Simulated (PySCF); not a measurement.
# C2H8GeOSi2: runs on many settings, part 2 of 2

PySCF 2.14.0. Atoms count from 0. Earlier steps stand in the parts before.

### Step 4. Excited states and response: BP86/aug-cc-pVDZ in cyclohexane

What the job is given:

```
{"job": {"kind": "uv", "xc": "BP86", "basis": "aug-cc-pVDZ", "solvent": "cyclohexane", "nstates": 12, "ntriplets": 5, "tda": false}, "charge": 0, "multiplicity": 1}
Si    -3.276974     0.014055     1.116038
C     -1.791523     0.425932     0.086170
C     -0.829733     0.711857    -0.593123
Ge     0.725563     1.153361    -1.596885
O      2.115902     0.866495    -0.593234
Si     2.906407    -0.186063     0.356484
H     -3.875193    -1.210319     0.579169
H     -2.832897    -0.183554     2.497032
H     -4.209432     1.139758     1.021674
H      0.822502     2.621116    -1.897905
H      0.854307     0.280204    -2.818893
H      3.644962    -1.110975    -0.506188
H      1.956691    -0.922193     1.194321
H      3.788742     0.679879     1.133175
```

Method: TDDFT BP86/aug-cc-pVDZ, vertical, IEF-PCM cyclohexane (non-equilibrium linear response), core orbitals frozen in the response.

The program printed:

```text
coarse grid: 55560 points
cycle   1  E = -2812.2975795061  dE = -1.246e-02  |g| = 9.886e-01  |ddm| = 1.834e+01
cycle   2  E = -2811.1832762251  dE =  1.114e+00  |g| = 2.417e+00  |ddm| = 8.695e+00
cycle   3  E = -2812.4698401854  dE = -1.287e+00  |g| = 3.230e-01  |ddm| = 6.134e+00
cycle   4  E = -2812.4908896697  dE = -2.105e-02  |g| = 1.517e-01  |ddm| = 3.081e+00
cycle   5  E = -2812.4968455848  dE = -5.956e-03  |g| = 5.758e-02  |ddm| = 1.382e+00
cycle   6  E = -2812.4974136366  dE = -5.681e-04  |g| = 3.769e-02  |ddm| = 2.384e-01
cycle   7  E = -2812.4978002512  dE = -3.866e-04  |g| = 5.116e-03  |ddm| = 1.224e-01
cycle   8  E = -2812.4978074468  dE = -7.196e-06  |g| = 9.104e-04  |ddm| = 2.932e-02
final grid: 113496 points
cycle   9  E = -2812.4978023195  dE =  2.780e-07  |g| = 1.698e-03  |ddm| = 2.593e-02
cycle  10  E = -2812.4977993230  dE =  2.997e-06  |g| = 4.078e-03  |ddm| = 1.362e-02
cycle  11  E = -2812.4978028216  dE = -3.499e-06  |g| = 6.384e-04  |ddm| = 8.690e-03
cycle  12  E = -2812.4978029184  dE = -9.687e-08  |g| = 2.451e-04  |ddm| = 2.058e-03
cycle  13  E = -2812.4978029338  dE = -1.533e-08  |g| = 1.013e-05  |ddm| = 5.929e-04
cycle  14  E = -2812.4978029338  dE = -3.911e-11  |g| = 2.619e-06  |ddm| = 9.637e-05
converged SCF energy = -2812.4978029338

Static polarisability (au): isotropic 129.334, principal 104.075 115.816 168.111

Singlet excitations
state   eV       nm        f      main configurations
  1   5.1980    238.5   0.00028   H->L 1.00
  2   5.3893    230.1   0.00606   H-1->L 0.56, H-2->L 0.42
  3   5.5401    223.8   0.04179   H-2->L 0.46, H-1->L 0.29, H-3->L 0.11
  4   5.6825    218.2   0.00953   H->L+1 0.54, H-3->L 0.41
  5   5.7519    215.6   0.01131   H-1->L+1 0.48, H-3->L 0.29, H-2->L+1 0.10
  6   5.8300    212.7   0.01408   H-1->L+1 0.41, H-2->L+1 0.41, H-3->L 0.09
  7   6.1006    203.2   0.02354   H-3->L+1 0.86, H-2->L+1 0.09
  8   6.3670    194.7   0.01340   H->L+2 0.99
  9   6.4588    192.0   0.14083   H-1->L+2 0.60, H-2->L+1 0.10
 10   6.5411    189.5   0.01271   H->L+3 0.88
 11   6.5607    189.0   0.17577   H-1->L+2 0.30, H-2->L+2 0.20, H-1->L+3 0.18
 12   6.6156    187.4   0.03793   H-2->L+2 0.70, H-1->L+3 0.19

Triplet excitations (Tamm-Dancoff, eV): 4.6698 4.9081 5.0422 5.1762 5.4318
```

Run time: 45 s. Hardware: 1 thread of Arm Neoverse V1, shared host; peak memory 0.88 GiB.

In short: HOMO -6.95 eV, LUMO -1.80 eV; lowest singlet 5.20 eV.

### Step 5. TDDFT and polarisability: BHandHLYP/cc-pVDZ

Settings changed since step 4:

```diff
@@ -1,2 +1,2 @@
-{"job": {"kind": "uv", "xc": "BP86", "basis": "aug-cc-pVDZ", "solvent": "cyclohexane", "nstates": 12, "ntriplets": 5, "tda": false}, "charge": 0, "multiplicity": 1}
+{"job": {"kind": "uv", "xc": "BHandHLYP", "basis": "cc-pVDZ", "nstates": 1, "ntriplets": 5, "tda": false, "grid": 0, "scf": {"max_cycle": 87}}, "charge": 0, "multiplicity": 1}
 Si    -3.276974     0.014055     1.116038
```

With the program's defaults for keys left out, this is: TDDFT BHandHLYP/cc-pVDZ, vertical, gas phase, core orbitals frozen in the response.

The program printed:

```text
final grid: 13920 points
cycle   1  E = -2811.9389333990  dE = -7.989e-02  |g| = 7.491e-01  |ddm| = 6.773e+00
cycle   2  E = -2811.8799031052  dE =  5.903e-02  |g| = 9.546e-01  |ddm| = 2.332e+00
cycle   3  E = -2812.0567263636  dE = -1.768e-01  |g| = 8.096e-02  |ddm| = 1.180e+00
cycle   4  E = -2812.0580998871  dE = -1.374e-03  |g| = 3.186e-02  |ddm| = 1.993e-01
cycle   5  E = -2812.0583891280  dE = -2.892e-04  |g| = 6.932e-03  |ddm| = 7.610e-02
cycle   6  E = -2812.0583987449  dE = -9.617e-06  |g| = 3.733e-03  |ddm| = 1.558e-02
cycle   7  E = -2812.0584023497  dE = -3.605e-06  |g| = 5.208e-04  |ddm| = 5.604e-03
cycle   8  E = -2812.0584024396  dE = -8.991e-08  |g| = 6.951e-05  |ddm| = 1.246e-03
cycle   9  E = -2812.0584024423  dE = -2.767e-09  |g| = 2.116e-05  |ddm| = 2.249e-04
cycle  10  E = -2812.0584024428  dE = -4.716e-10  |g| = 7.628e-06  |ddm| = 8.539e-05
converged SCF energy = -2812.0584024428

Static polarisability (au): isotropic 92.174, principal 73.993 79.601 122.929

Singlet excitations
state   eV       nm        f      main configurations
  1   5.5797    222.2   0.00008   H->L 0.72, H-1->L+1 0.12

Triplet excitations (Tamm-Dancoff, eV): 4.6268 5.0837 5.1174 5.7505 6.9855
```

Run time: 15 s. Hardware: 1 thread of Arm Neoverse V1, shared host; peak memory 0.62 GiB.

The run ended normally, but its values are not to be used for the molecule: grid level 0 is too coarse. Its HOMO lies at -9.09 eV, against -8.20 eV in step 3 (PBE0/def2-SVPD), a different level, so the two don't compare directly.

### Step 6. TDDFT and polarisability: LDA/def2-SVPD

Settings changed since step 5:

```diff
@@ -1,2 +1,2 @@
-{"job": {"kind": "uv", "xc": "BHandHLYP", "basis": "cc-pVDZ", "nstates": 1, "ntriplets": 5, "tda": false, "grid": 0, "scf": {"max_cycle": 87}}, "charge": 0, "multiplicity": 1}
+{"job": {"kind": "uv", "xc": "LDA", "basis": "def2-SVPD", "nstates": 25, "ntriplets": 0, "tda": false, "scf": {"aux": "def2-universal-jkfit"}}, "charge": 0, "multiplicity": 1}
 Si    -3.276974     0.014055     1.116038
```

With the program's defaults for keys left out, this is: TDDFT LDA/def2-SVPD, vertical, gas phase, core orbitals frozen in the response.

The program printed:

```text
final grid: 113496 points
cycle   1  E = -2804.6825235961  dE = -1.004e-01  |g| = 1.102e+00  |ddm| = 7.728e+00
cycle   2  E = -2803.4663651198  dE =  1.216e+00  |g| = 2.612e+00  |ddm| = 4.589e+00
cycle   3  E = -2804.8478219789  dE = -1.381e+00  |g| = 4.656e-01  |ddm| = 3.566e+00
cycle   4  E = -2804.8879299567  dE = -4.011e-02  |g| = 1.362e-01  |ddm| = 9.008e-01
cycle   5  E = -2804.8909945645  dE = -3.065e-03  |g| = 5.928e-02  |ddm| = 2.643e-01
cycle   6  E = -2804.8917373999  dE = -7.428e-04  |g| = 3.622e-02  |ddm| = 1.135e-01
cycle   7  E = -2804.8920683284  dE = -3.309e-04  |g| = 9.195e-03  |ddm| = 5.229e-02
cycle   8  E = -2804.8920897448  dE = -2.142e-05  |g| = 1.656e-03  |ddm| = 1.677e-02
cycle   9  E = -2804.8920903090  dE = -5.642e-07  |g| = 4.029e-04  |ddm| = 3.300e-03
cycle  10  E = -2804.8920903535  dE = -4.451e-08  |g| = 7.821e-05  |ddm| = 1.005e-03
cycle  11  E = -2804.8920903554  dE = -1.831e-09  |g| = 2.511e-05  |ddm| = 2.479e-04
cycle  12  E = -2804.8920903556  dE = -2.160e-10  |g| = 3.969e-06  |ddm| = 8.134e-05
converged SCF energy = -2804.8920903556

Static polarisability (au): isotropic 116.693, principal 92.644 104.656 152.781

Singlet excitations
state   eV       nm        f      main configurations
  1   5.0629    244.9   0.00028   H->L 0.99
  2   5.2820    234.7   0.00544   H-1->L 0.78, H-2->L 0.20
  3   5.4362    228.1   0.01896   H-2->L 0.58, H-3->L 0.26, H-1->L 0.11
  4   5.5381    223.9   0.00770   H->L+1 0.82, H-3->L 0.08
  5   5.6689    218.7   0.00577   H-1->L+1 0.59, H-3->L 0.29, H-2->L 0.08
  6   5.7567    215.4   0.01903   H-2->L+1 0.42, H-1->L+1 0.23, H-3->L 0.21
  7   5.9999    206.6   0.00870   H-3->L+1 0.82, H-2->L+1 0.14
  8   6.3612    194.9   0.00538   H->L+2 0.98
  9   6.4871    191.1   0.09423   H-1->L+2 0.67, H-2->L+1 0.10
 10   6.5927    188.1   0.02211   H->L+3 0.83, H-2->L+2 0.10
 11   6.6167    187.4   0.08481   H-2->L+2 0.48, H-1->L+2 0.20, H->L+3 0.13
 12   6.7181    184.6   0.08361   H-4->L 0.55, H-1->L+3 0.19
 13   6.7445    183.8   0.04164   H-4->L 0.41, H-1->L+3 0.27, H-2->L+2 0.16
 14   6.8050    182.2   0.04898   H-1->L+3 0.45, H-3->L+2 0.24, H-2->L+3 0.15
 15   6.8638    180.6   0.00412   H-2->L+3 0.56, H-3->L+2 0.39
 16   6.9159    179.3   0.02463   H->L+4 0.84, H->L+5 0.08
 17   6.9770    177.7   0.04187   H-3->L+3 0.47, H-2->L+3 0.16
 18   6.9989    177.1   0.02110   H->L+5 0.80, H->L+4 0.10
 19   7.0090    176.9   0.00259   H-5->L 0.90
 20   7.0759    175.2   0.00222   H-1->L+4 0.92
 21   7.1524    173.3   0.00704   H-7->L 0.83
 22   7.1565    173.2   0.06258   H-1->L+5 0.42, H-3->L+3 0.19, H-4->L+1 0.18
 23   7.1826    172.6   0.05015   H-1->L+5 0.47, H-2->L+4 0.21, H-4->L+1 0.13
 24   7.1952    172.3   0.04535   H-2->L+4 0.71
 25   7.2885    170.1   0.02050   H-6->L 0.28, H-2->L+5 0.28, H-4->L+1 0.24
```

Wall time 31 s (1 thread of Arm Neoverse V1, shared host); peak memory 0.67 GiB.

Key values: HOMO -7.00 eV, LUMO -2.00 eV; lowest singlet 5.06 eV.

### Step 7. Run by run: electronic excitations

Excitations and ground-state properties, with basis size and wall time:

| run | lowest singlet (eV) | brightest (eV) | f | gap (eV) | α (Å³) | μ (D) | functions | time |
| --- | --- | --- | --- | --- | --- | --- | --- | --- |
| PBE0/def2-SVPD | 5.58 | 7.08 | 0.065 | 7.29 | 16.12 | 1.14 | 213 | 44 s |
| BP86/aug-cc-pVDZ in cyclohexane | 5.20 | 6.56 | 0.176 | 5.15 | 19.17 | 1.15 | 231 | 45 s |
| LDA/def2-SVPD | 5.06 | 6.49 | 0.094 | 5.00 | 17.29 | 1.13 | 213 | 31 s |

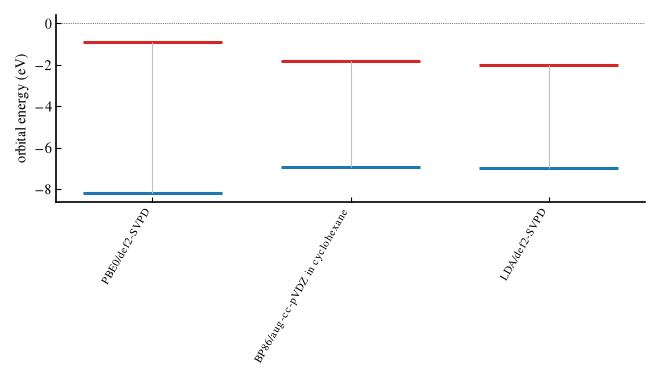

HOMO (blue) and LUMO (red) run by run.

### Step 8. Outcome

What follows sums up all 2 parts.

```
                                                              quantity                                            value
                                ¹³C shifts against TMS (PBE0/pcSseg-1)                                 117.0, 113.1 ppm
¹H shifts against TMS (PBE0/pcSseg-1, means over atoms taken as alike)                             5.26, 5.19, 4.27 ppm
                               ²⁹Si shifts against TMS (PBE0/pcSseg-1)                                 -39.4, -98.9 ppm
                             ⁷³Ge shifts against GeMe4 (PBE0/pcSseg-1)                                          -91 ppm
                                ¹⁷O shifts against H2O (PBE0/pcSseg-1)                                         -5.6 ppm
                                       lowest singlet (PBE0/def2-SVPD)                      5.58 eV (222 nm), f = 0.000
                              brightest single state of those computed                      state 6, 7.08 eV, f = 0.065
                                                        lowest triplet                                          4.65 eV
                                           range of the lowest singlet                                  5.06 to 5.58 eV
                                         property runs in this session  5, of which 0 failed and 1 gave unsound results
```

**Reading.** Single values in the summary come from the first sound run of each kind (PBE0/pcSseg-1; PBE0/def2-SVPD), which need not be the best level. At PBE0/pcSseg-1: Shielding is most anisotropic at C2 (span 298 ppm, paramagnetic term -207 ppm). The first singlet state (HOMO→LUMO 0.79, HOMO−2→LUMO 0.08) lies at 5.58 eV and is dark; of the 6 states computed, the strongest absorption comes from state 6 at 7.08 eV (the last computed, so partners may be missing). The lowest triplet lies 0.93 eV below the lowest singlet (triplets in Tamm-Dancoff, singlets in full TDDFT). The lowest singlet runs from 5.06 eV (LDA/def2-SVPD) to 5.58 eV (PBE0/def2-SVPD), while the orbital gap spans 5.00 to 7.29 eV. The lowest state need not be the same one in every run. The runs solved for a few states only, so the brightest column depends on that window. Spin-orbit coupling is left out, which matters for shieldings and couplings at and beside the heavy atoms.
